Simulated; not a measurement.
# C2H9BOSi (SMILES B[SiH](C)CO): what the fields show

```csv
atom,x (Å),y (Å),z (Å)
B,-1.3582,-0.2164,1.4419
Si,-0.3987,-0.4711,-0.3105
C,1.2230,-1.3639,0.0289
C,-0.0327,1.2118,-1.1077
O,0.6381,2.0721,-0.1898
H,-1.4290,0.8419,2.0048
H,-1.8699,-1.1396,2.0063
H,-1.2400,-1.2897,-1.2388
H,1.0658,-2.3012,0.5659
H,1.7280,-1.5901,-0.9135
H,1.8847,-0.7295,0.6227
H,0.6440,1.0877,-1.9582
H,-0.9433,1.6816,-1.5054
H,0.0752,2.1775,0.5823
```

Geometry: PBE0-D4/def2-TZVP.

Method: RKS PBE0-D4/def2-TZVPP.

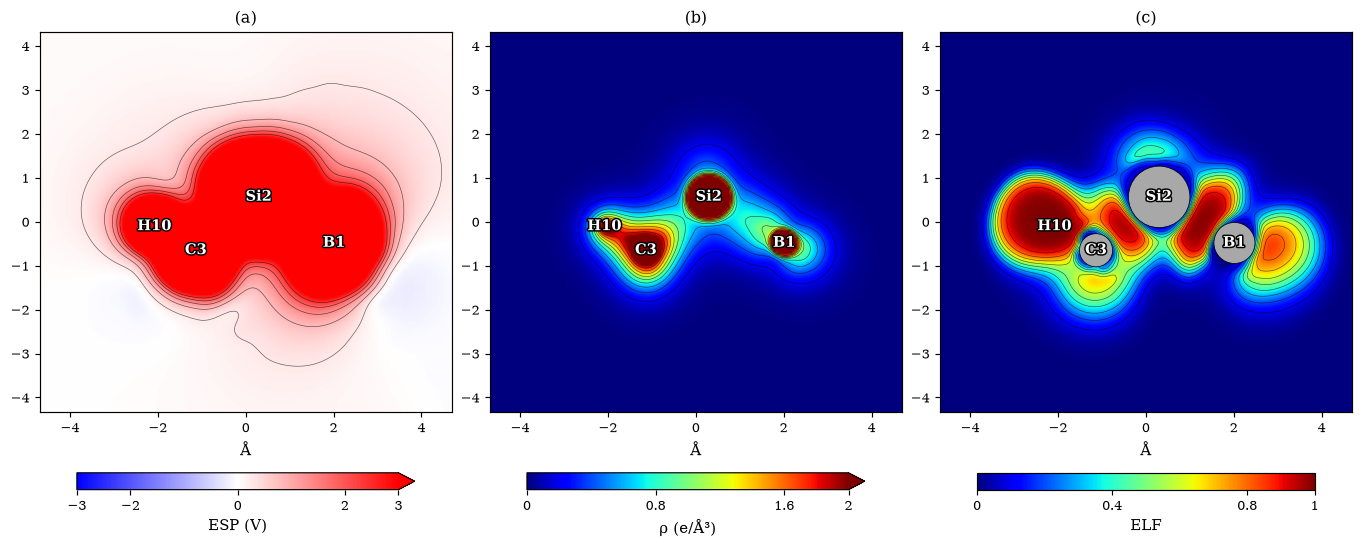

Figure 1. (a) molecular electrostatic potential; (b) electron density; (c) ELF on the plane of atoms Si2, C3 and H10. Grey discs cover the atomic cores in the ELF map.

Describe what can be read from this map.

Answer.
- The plane passes through B, Si, C and H nuclei.
- C–Si (1.88 Å): ρ is about 0.94 e/Å³ halfway; the ELF peaks at about 0.95 between the atoms, as expected for a covalent bond.
- Si–B (2.01 Å): ρ at the midpoint is about 0.81 e/Å³; the ELF peaks at about 1 between the atoms, as expected for a covalent bond.
- C–H (1.09 Å): the density is about 1.9 e/Å³ at the midpoint; the ELF climbs to about 1 towards the hydrogen, as it does in any bond to H; a covalent bond by its length.
- The potential has no marked negative region in this plane.

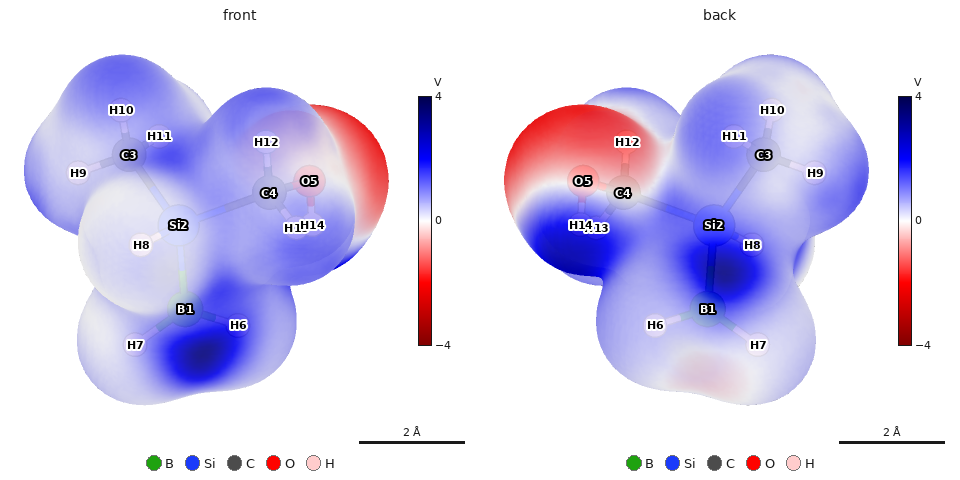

Figure 2. The electrostatic potential painted on the density surface at 0.004 e/bohr³, seen from the front and from behind; the colour scale runs from red (negative) to blue (positive).

Which sites attract a positive test charge, and which a negative one?

Answer. A positive charge is drawn to the negative regions and a negative charge to the positive ones. The most negative region (about −1.8 V, or −42 kcal/mol for a unit charge) lies over O5, the most positive (about +3.1 V, or +71 kcal/mol for a unit charge) over B1. O5 is a likely acceptor of a hydrogen bond.

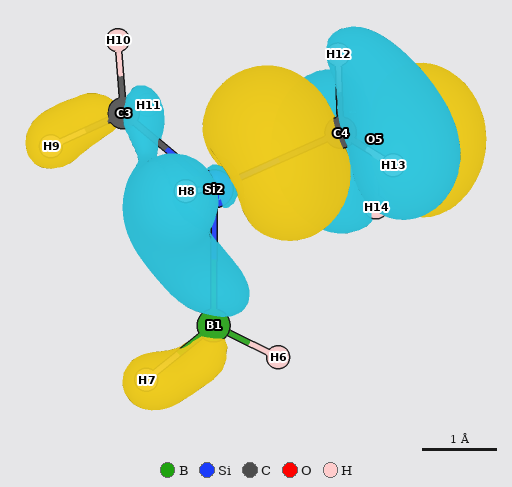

Figure 3. The HOMO at ±0.08 Å⁻³ᐟ² (yellow and cyan are the two phases), seen across its widest extent.

Describe this orbital and give its energy.

Answer. Its weight (Hirshfeld) is mainly on O5 (about 45 %), C4 (about 25 %), Si2 (about 15 %) and H13 (about 5 %). Its energy is −7.28 eV.

Run time: the PBE0-D4/def2-TZVPP single point behind this (14 atoms in its input) needed 2.5 s of wall time on 4 threads of AMD EPYC 9B14. The command was `dft run in.yaml --threads 4 --pin off --events-out ev --progress --plain --max-ram 10444MiB`. The host was shared, and the program was a development build.
